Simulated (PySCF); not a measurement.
GeH: frequency calculation

GeH, multiplicity 2, computed with UKS-based PBE, Ge def2-SVP, H def2-SVP; non-relativistic Hamiltonian; density fitting (PySCF 2.14.0).

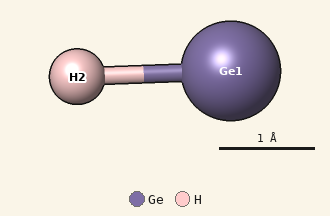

**Figure 1.** The structure as given in the input (ball-and-stick view, seen at a tilt; atoms are numbered from 1 in the order of the input). Sticks mark near contacts. Bond lengths as drawn: Ge–H 1.62 Å.

The input
```python
from pyscf import gto, scf, dft
mol = gto.M(atom='''
Ge     0.000000     0.000000    -0.021824
H      0.000000    -0.000000     1.600751''',
    basis={'Ge': 'def2-SVP', 'H': 'def2-SVP'},
    charge=0, spin=1)
mf = dft.UKS(mol, xc='PBE')
mf.grids.atom_grid = (75, 302)
aux = {'Ge': 'def2-universal-JKFIT', 'H': 'def2-universal-JKFIT'}
mf = mf.density_fit(auxbasis=aux)
mf.conv_tol = 1e-09
mf.diis_space = 10
mf.max_cycle = 60
mf.verbose = 4
mf.kernel()
```

The script is an equivalent of the set-up of the self-consistent field. The run itself was carried out by a driver, which started from the orbitals of the step before it where there was one and computed the further properties.

Launch command:
```bash
OMP_NUM_THREADS=2 python axn.py task.json out
```

What the program printed
```
init E= -2076.94632659965
  alpha nocc = 17  HOMO = -0.155516817532347  LUMO = -0.100468681397562
  beta  nocc = 16  HOMO = -0.233052685266105  LUMO = -0.134535939544211
  HOMO = -0.155516817532  LUMO = -0.134535939544  gap/eV = 0.57092
cycle= 1 E= -2076.94632659965  delta_E= -2.73e-12  |g|= 2.28e-07  |ddm|= 9.01e-07
  alpha nocc = 17  HOMO = -0.155516813555702  LUMO = -0.100468677665699
  beta  nocc = 16  HOMO = -0.233052735572171  LUMO = -0.134535935021488
  HOMO = -0.155516813556  LUMO = -0.134535935021  gap/eV = 0.57092
Extra cycle  E= -2076.94632659965  delta_E= 3.18e-12  |g|= 2.48e-07  |ddm|= 9.96e-07
converged SCF energy = -2076.94632659965  <S^2> = 0.75240738  2S+1 = 2.0024059
```

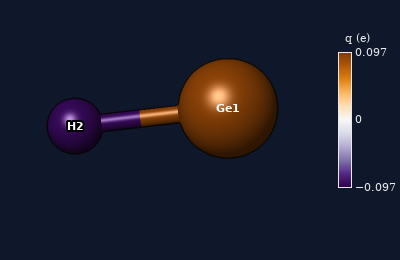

**Figure 2.** Mulliken charges, as the colour of each atom (ball-and-stick view, seen at an oblique angle; atoms are numbered from 1 in the order of the input). By element: Ge +0.09 and H −0.09 e.

Summary

- outcome: converged
- total energy: −2076.946327 hartree
- ⟨S²⟩: 0.752
- zero-point energy: 0.004170 hartree
- dipole moment: 0.09 D
- wavenumbers, lowest and highest: 1831 cm⁻¹
- hardware: 2 threads of Arm Neoverse V2, 24 GiB of memory available, shared host
- wall time: 3.7 s (CPU time 5.9 s)
- peak memory: 0.41 GiB

Checks after the run noted: the SCF density has lower symmetry than the nuclear frame.
